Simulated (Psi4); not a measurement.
## Excited-state calculation of C3H3BN2

The run: excited-state calculation of C3H3BN2. Method and program: TDHF/def2-TZVPD, RHF (Psi4 1.11).

The geometry comes from this level: PBE0-D4/def2-TZVP.

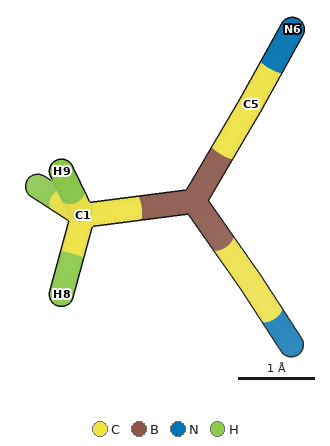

Figure 1. The structure (stick view, seen at a tilt; atoms are numbered from 1 in the order of the input). Bond lengths as drawn: B–C 1.53 to 1.54 Å, C–H 1.09 to 1.10 Å and C–N 1.15 Å.

### The input (job.py)
```python
import psi4

psi4.set_memory(1600000000)
psi4.set_num_threads(1)
psi4.core.set_output_file('output.dat', False)

mol = psi4.geometry("""
0 1
C     -0.74455209    -1.09774191     1.86175818
B      0.30519077     0.29933262    -0.47432126
C      1.56469323    -1.13194595    -2.65336445
N      2.50842246    -2.26483676    -4.25623015
C      0.04195192     3.16774790    -0.76817367
N     -0.17914604     5.32846075    -0.92709964
H     -2.70967829    -1.59436193     1.37987802
H      0.22053104    -2.87484035     2.25652197
H     -0.84036121     0.08088028     3.54890566
units bohr
symmetry c1
""")

psi4.set_options(dict(basis='def2-TZVPD', puream=True, scf_type='df', save_jk=True))

from psi4.driver.procrouting.response.scf_response import tdscf_excitations
result, w = psi4.energy('scf', molecule=mol, return_wfn=True)
states = tdscf_excitations(w, states=3, tda=False)
for k, s in enumerate(states, 1):
    print(f"root {k}: {s['EXCITATION ENERGY'] * 27.211386:.4f} eV  f = {s['OSCILLATOR STRENGTH (LEN)']:.4f}  {s['SYMMETRY']}")
print(f'total energy {result:.8f} hartree = {result * 27.211386:.5f} eV')
for k, v in sorted(psi4.core.scalar_variables().items()):
    print(f'{k:45s} {v:18.10f}')
```

Launch command:
```bash
python job.py
```

### What the program printed
```
=> Loading Basis Set <=

    Name: DEF2-TZVPD
    Role: ORBITAL
    Keyword: BASIS

         ---------------------------------------------------------
                                   SCF
                              RHF Reference
                        1 Threads,   1525 MiB Core
         ---------------------------------------------------------

  ==> Geometry <==

    Molecular point group: c1
    Full point group: C1

    Geometry (in Bohr), charge = 0, multiplicity = 1:

       Center              X                  Y                   Z               Mass
    ------------   -----------------  -----------------  -----------------  -----------------
         C           -1.295130167632    -1.777270171512     3.005806776848    12.000000000000
         B           -0.245387307632    -0.380195641512     0.669727336848    11.009305360000
         C            1.014115152368    -1.811474211512    -1.509315853152    12.000000000000
         N            1.957844382368    -2.944365021512    -3.112181553152    14.003074004430
         C           -0.508626157632     2.488219638488     0.375874926848    12.000000000000
         N           -0.729724117632     4.648932488488     0.216948956848    14.003074004430
         H           -3.260256367632    -2.273890191512     2.523926616848     1.007825032230
         H           -0.330047037632    -3.554368611512     3.400570566848     1.007825032230
         H           -1.390939287632    -0.598647981512     4.692954256848     1.007825032230

  Running in c1 symmetry.

  Rotational constants: A =      0.17666  B =      0.08733  C =      0.05907 [cm^-1]
  Rotational constants: A =   5296.19617  B =   2618.22324  C =   1770.84969 [MHz]
  Nuclear repulsion =  159.292905466644982

  Charge       = 0
  Multiplicity = 1
  Electrons    = 40
  Nalpha       = 20
  Nbeta        = 20

  ==> Algorithm <==

  SCF Algorithm Type is DF.
  DIIS enabled.
  MOM disabled.
  Fractional occupation disabled.
  Guess Type is SAD.
  Energy threshold   = 1.00e-06
  Density threshold  = 1.00e-06
  Integral threshold = 1.00e-12

  ==> Primary Basis <==

  Basis Set: DEF2-TZVPD
    Blend: DEF2-TZVPD
    Number of shells: 93
    Number of basis functions: 249
    Number of Cartesian functions: 285
    Spherical Harmonics?: true
    Max angular momentum: 3

   => Loading Basis Set <=

    Name: (DEF2-TZVPD AUX)
    Role: JKFIT
    Keyword: DF_BASIS_SCF

  ==> Integral Setup <==

  DFHelper Memory: AOs need 0.243 GiB; user supplied 1.118 GiB.
  SCF_SUBTYPE=INCORE selected. In-core MEM_DF algorithm will be used.
  Using in-core AOs.

  ==> MemDFJK: Density-Fitted J/K Matrices <==

    J tasked:                   Yes
    K tasked:                   Yes
    wK tasked:                   No
    Memory [MiB]:              1144
    Algorithm:                 Core
    Schwarz Cutoff:           1E-12
    Mask sparsity (%):       2.8903
    Fitting Condition:        1E-10

   => Auxiliary Basis Set <=

  Basis Set: (DEF2-TZVPD AUX)
    Blend: DEF2-UNIVERSAL-JKFIT
    Number of shells: 168
    Number of basis functions: 508
    Number of Cartesian functions: 602
    Spherical Harmonics?: true
    Max angular momentum: 4

  Minimum eigenvalue in the overlap matrix is 2.3420315008E-05.
  Reciprocal condition number of the overlap matrix is 1.9442276656E-06.
    Using symmetric orthogonalization.

  ==> Pre-Iterations <==

  SCF Guess: Superposition of Atomic Densities via on-the-fly atomic UHF (no occupation information).

   -------------------------
    Irrep   Nso     Nmo
   -------------------------
     A        249     249
   -------------------------
    Total     249     249
   -------------------------

  ==> Iterations <==

                           Total Energy        Delta E     RMS |[F,P]|

   @DF-RHF iter SAD:  -247.16352176652890   -2.47164e+02   0.00000e+00
   @DF-RHF iter   1:  -248.90696033563199   -1.74344e+00   1.94314e-03 ADIIS/DIIS
   @DF-RHF iter   2:  -248.99328132147011   -8.63210e-02   1.23484e-03 ADIIS/DIIS
   @DF-RHF iter   3:  -249.03028425539452   -3.70029e-02   3.53995e-04 ADIIS/DIIS
   @DF-RHF iter   4:  -249.03457845693023   -4.29420e-03   1.05459e-04 ADIIS/DIIS
   @DF-RHF iter   5:  -249.03516040573132   -5.81949e-04   2.16097e-05 DIIS
   @DF-RHF iter   6:  -249.03520005943000   -3.96537e-05   8.76713e-06 DIIS
   @DF-RHF iter   7:  -249.03520996011895   -9.90069e-06   4.43277e-06 DIIS
   @DF-RHF iter   8:  -249.03521417443545   -4.21432e-06   1.84086e-06 DIIS
   @DF-RHF iter   9:  -249.03521498010647   -8.05671e-07   5.26889e-07 DIIS
  Energy and wave function converged.

  ==> Post-Iterations <==

    Orbital Energies [Eh]
    ---------------------

    Doubly Occupied:

       1A    -15.613655     2A    -15.613653     3A    -11.280240
       4A    -11.280226     5A    -11.248766     6A     -7.707345
       7A     -1.250763     8A     -1.247157     9A     -1.016207
      10A     -0.865001    11A     -0.744424    12A     -0.608291
      13A     -0.605818    14A     -0.599155    15A     -0.581044
      16A     -0.570032    17A     -0.516442    18A     -0.497812
      19A     -0.496749    20A     -0.496569

    Virtual:

      21A     -0.004679    22A      0.034975    23A      0.075626
      24A      0.088750    25A      0.115550    26A      0.121643
      27A      0.133016    28A      0.141438    29A      0.147164
      30A      0.150373    31A      0.158053    32A      0.165401
      33A      0.182687    34A      0.183987    35A      0.184611
      36A      0.199344    37A      0.203457    38A      0.222995
      39A      0.232730    40A      0.256665    41A      0.270911
      42A      0.273604    43A      0.281143    44A      0.288405
      45A      0.305202    46A      0.328790    47A      0.330943
      48A      0.341146    49A      0.353218    50A      0.358327
      51A      0.360716    52A      0.370104    53A      0.376517
      54A      0.386069    55A      0.391523    56A      0.393466
      57A      0.403396    58A      0.413432    59A      0.428126
      60A      0.432013    61A      0.453524    62A      0.462535
      63A      0.470144    64A      0.472850    65A      0.476428
      66A      0.487821    67A      0.506800    68A      0.517280
      69A      0.531699    70A      0.535608    71A      0.538324
      72A      0.548720    73A      0.548820    74A      0.580826
      75A      0.596503    76A      0.597927    77A      0.601222
      78A      0.615325    79A      0.628006    80A      0.629893
      81A      0.644148    82A      0.655005    83A      0.677912
      84A      0.679146    85A      0.694300    86A      0.710080
      87A      0.731517    88A      0.754283    89A      0.772305
      90A      0.789692    91A      0.801232    92A      0.819546
      93A      0.827365    94A      0.849343    95A      0.874956
      96A      0.881454    97A      0.882248    98A      0.898677
      99A      0.917281   100A      0.926591   101A      0.955475
     102A      0.959366   103A      0.993623   104A      1.008434
     105A      1.025104   106A      1.033765   107A      1.075454
     108A      1.075750   109A      1.133678   110A      1.133795
     111A      1.164978   112A      1.191385   113A      1.213788
     114A      1.228758   115A      1.267841   116A      1.304941
     117A      1.312873   118A      1.335562   119A      1.376604
     120A      1.386103   121A      1.411101   122A      1.428232
     123A      1.441291   124A      1.483009   125A      1.544132
     126A      1.558590   127A      1.586568   128A      1.686540
     129A      1.696117   130A      1.743297   131A      1.778846
     132A      1.791026   133A      1.828176   134A      1.856041
     135A      1.937493   136A      1.940944   137A      1.963828
     138A      1.982744   139A      1.996081   140A      2.003768
     141A      2.012548   142A      2.038323   143A      2.067446
     144A      2.079458   145A      2.087987   146A      2.138643
     147A      2.171441   148A      2.220842   149A      2.240414
     150A      2.254686   151A      2.267133   152A      2.286656
     153A      2.349007   154A      2.380130   155A      2.414533
     156A      2.464699   157A      2.510511   158A      2.558162
     159A      2.566890   160A      2.614412   161A      2.619714
     162A      2.628926   163A      2.663295   164A      2.711824
     165A      2.788531   166A      2.798389   167A      2.815136
     168A      2.886701   169A      2.925265   170A      2.928821
     171A      2.934968   172A      2.951594   173A      2.972831
     174A      2.982377   175A      3.004206   176A      3.024851
     177A      3.033761   178A      3.070401   179A      3.071980
     180A      3.102411   181A      3.113934   182A      3.118090
     183A      3.200706   184A      3.262209   185A      3.301195
     186A      3.346385   187A      3.388357   188A      3.435655
     189A      3.458285   190A      3.476475   191A      3.500505
     192A      3.542895   193A      3.544527   194A      3.554902
     195A      3.622565   196A      3.651685   197A      3.658168
     198A      3.674114   199A      3.686495   200A      3.707731
     201A      3.845378   202A      3.901507   203A      3.935895
     204A      3.951394   205A      3.973546   206A      4.049143
     207A      4.057646   208A      4.109037   209A      4.123483
     210A      4.181605   211A      4.254114   212A      4.262625
     213A      4.312400   214A      4.315862   215A      4.317068
     216A      4.320865   217A      4.353352   218A      4.609693
     219A      4.773849   220A      4.813269   221A      4.858175
     222A      4.871028   223A      4.915023   224A      4.924583
     225A      4.999254   226A      5.045241   227A      5.073843
     228A      5.135977   229A      5.139085   230A      5.154520
     231A      5.159365   232A      5.527904   233A      5.536063
     234A      5.556474   235A      5.709736   236A      6.024711
     237A      6.050364   238A      6.091364   239A      6.100967
     240A      6.173572   241A      6.234106   242A      6.460489
     243A      6.478403   244A     16.464333   245A     23.556579
     246A     24.101419   247A     24.590152   248A     33.764526
     249A     33.784662

    Final Occupation by Irrep:
              A
    DOCC [    20 ]
    NA   [    20 ]
    NB   [    20 ]

  @DF-RHF Final Energy:  -249.03521498010647

   => Energetics <=

    Nuclear Repulsion Energy =            159.2929054666449815
    One-Electron Energy =                -650.9774898005584873
    Two-Electron Energy =                 242.6493693538070318
    Total Energy =                       -249.0352149801064741

Computation Completed

Properties will be evaluated at   0.000000,   0.000000,   0.000000 [a0]

Properties computed using the SCF density matrix

 Multipole Moments:

 ------------------------------------------------------------------------------------
     Multipole            Electronic (a.u.)      Nuclear  (a.u.)        Total (a.u.)
 ------------------------------------------------------------------------------------

 L = 1.  Multiply by 2.5417464519 to convert [e a0] to [Debye]
 Dipole X            :          1.8141235           -2.3491844           -0.5350610
 Dipole Y            :          2.2815829           -2.9990612           -0.7174783
 Dipole Z            :         -3.7303831            4.9336551            1.2032720
 Magnitude           :                                                    1.4996429

 ------------------------------------------------------------------------------------

	total time  =          2 seconds =       0.03 minutes

******************************************************************************************
**********                               WARNING                                **********
**********       The names of excited state variables changed between 1.5       **********
**********     and 1.6. For a quick solution, remove the symmetry specifier     **********
**********   from the variable name. For full details, see 'Notes on Psivars'   **********
**********                        in the documentation.                         **********
******************************************************************************************

         ---------------------------------------------------------
                         TDSCF excitation energies
         ---------------------------------------------------------

  ==> Options <==

     Residual threshold  : 1.0000e-04
     Initial guess       : denominators
     Reference           : RHF
     Solver type         : RPA (Hamiltonian)

  ==> Requested Excitations <==

      3 singlet states with A symmetry

  ==> Seeking the lowest 3 singlet states with A symmetry

                        Generalized Hamiltonian Solver

  ==> Options <==

    Max number of iterations        = 60
    Eigenvector tolerance           = 1.0000e-04
    Max number of expansion vectors = 600

  => Iterations <=
                              Max[D[value]]     Max[|R|]   # vectors
  HamiltonianSolver iter   1:   3.04715e-01  3.58009e-01     12
  HamiltonianSolver iter   2:   5.51313e-02  1.97448e-01     18
  HamiltonianSolver iter   3:   1.93147e-02  9.50909e-02     24
  HamiltonianSolver iter   4:   2.04485e-03  3.39953e-02     30
  HamiltonianSolver iter   5:   3.79798e-04  1.27792e-02     36
  HamiltonianSolver iter   6:   4.79249e-05  4.98682e-03     42
  HamiltonianSolver iter   7:   7.80418e-06  2.58320e-03     48
  HamiltonianSolver iter   8:   1.75940e-06  1.06964e-03     54
  HamiltonianSolver iter   9:   2.02391e-07  2.82752e-04     60
  HamiltonianSolver iter  10:   1.35584e-08  7.74424e-05     62      Converged

******************************************************************************************
**********                               WARNING                                **********
**********  Length-gauge rotatory strengths are **NOT** gauge-origin invariant  **********
******************************************************************************************

                                    Excitation Energy         Total Energy        Oscillator Strength             Rotatory Strength
     #   Sym: GS->ES (Trans)        au              eV              au          au (length)    au (velocity)    au (length)    au (velocity)
    ---- -------------------- --------------- --------------- --------------- --------------- --------------- --------------- ---------------
     1        A->A (1 A)       0.19027         5.17738        -248.84495       0.0000          0.0000         -0.0000         -0.0000
     2        A->A (1 A)       0.19129         5.20527        -248.84392       0.0008          0.0008          0.0000          0.0000
     3        A->A (1 A)       0.22924         6.23792        -248.80598       0.0734          0.0730          0.0000          0.0000

Contributing excitations and de-excitations
Only contributions with abs(coeff) > 1.00e-01 will be printed:

Excited State    1 (1 A):   0.19027 au   239.47 nm f = 0.0000
  Sums of squares: Xssq =  1.027568e+00; Yssq =  2.756784e-02; Xssq - Yssq =  1.000000e+00
     15a  ->  33a     0.134071 ( 1.798%)
     18a  ->  21a    -0.855762 (73.233%)
     18a  ->  38a    -0.105527 ( 1.114%)
     18a  ->  45a     0.113385 ( 1.286%)
     19a  ->  28a     0.175303 ( 3.073%)
     19a  ->  33a    -0.311218 ( 9.686%)

Excited State    2 (1 A):   0.19129 au   238.19 nm f = 0.0008
  Sums of squares: Xssq =  1.024614e+00; Yssq =  2.461400e-02; Xssq - Yssq =  1.000000e+00
     18a  ->  28a    -0.185987 ( 3.459%)
     18a  ->  33a     0.332917 (11.083%)
     19a  ->  21a     0.860941 (74.122%)

Excited State    3 (1 A):   0.22924 au   198.76 nm f = 0.0734
  Sums of squares: Xssq =  1.016098e+00; Yssq =  1.609753e-02; Xssq - Yssq =  1.000000e+00
     17a  ->  28a     0.127716 ( 1.631%)
     17a  ->  33a    -0.249710 ( 6.236%)
     18a  ->  26a    -0.111848 ( 1.251%)
     18a  ->  27a    -0.350485 (12.284%)
     19a  ->  34a     0.175411 ( 3.077%)
     19a  ->  36a     0.174660 ( 3.051%)
     20a  ->  21a    -0.789081 (62.265%)

******************************************************************************************
**********                               WARNING                                **********
**********       The names of excited state variables changed between 1.5       **********
**********     and 1.6. For a quick solution, remove the symmetry specifier     **********
**********   from the variable name. For full details, see 'Notes on Psivars'   **********
**********                        in the documentation.                         **********
******************************************************************************************
```

### Standard output
```
root 1: 5.1774 eV  f = 0.0000  A
root 2: 5.2053 eV  f = 0.0008  A
root 3: 6.2379 eV  f = 0.0734  A
total energy -249.03521498 hartree = -6776.59336 eV
CURRENT ENERGY                                   -249.0352149801
CURRENT REFERENCE ENERGY                         -249.0352149801
DD SOLVATION ENERGY                                 0.0000000000
HF KINETIC ENERGY                                 248.7557348284
HF POTENTIAL ENERGY                              -497.7909498085
HF TOTAL ENERGY                                  -249.0352149801
HF VIRIAL RATIO                                     2.0011235124
NUCLEAR REPULSION ENERGY                          159.2929054666
ONE-ELECTRON ENERGY                              -650.9774898006
PCM POLARIZATION ENERGY                             0.0000000000
PE ENERGY                                           0.0000000000
SCF ITERATION ENERGY                             -249.0352149801
SCF ITERATIONS                                      9.0000000000
SCF TOTAL ENERGY                                 -249.0352149801
TWO-ELECTRON ENERGY                               242.6493693538
```

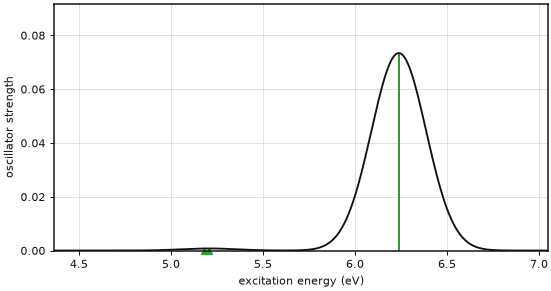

Figure 2. Computed excitations as sticks (degenerate states added up, dark ones marked on the axis), with a Gaussian envelope of 0.35 eV full width at half maximum, scaled to the tallest. Of the 3 states the lowest lies at 5.18 eV (f = 0.000); the strongest line is at 6.24 eV, or 199 nm (f = 0.073).

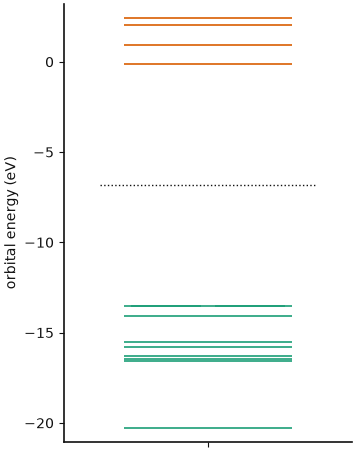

Figure 3. Orbital energies near the frontier; the dotted line parts filled from empty levels, and levels within 0.02 eV of each other stand side by side. Highest filled −13.51 eV, lowest empty −0.13 eV, 13.38 eV apart.

### Key numbers

| quantity | value |
| --- | --- |
| outcome | converged |
| total energy | −249.035215 hartree |
| basis functions | 249 |
| HOMO | −13.51 eV |
| LUMO | −0.13 eV |
| dipole moment | 3.81 D |
| lowest excitation | 5.18 eV |
| hardware | 1 thread of Intel Xeon (Granite Rapids), 64 GiB of memory available, shared host |
| wall time | 12 s |
| peak memory | 0.51 GiB |
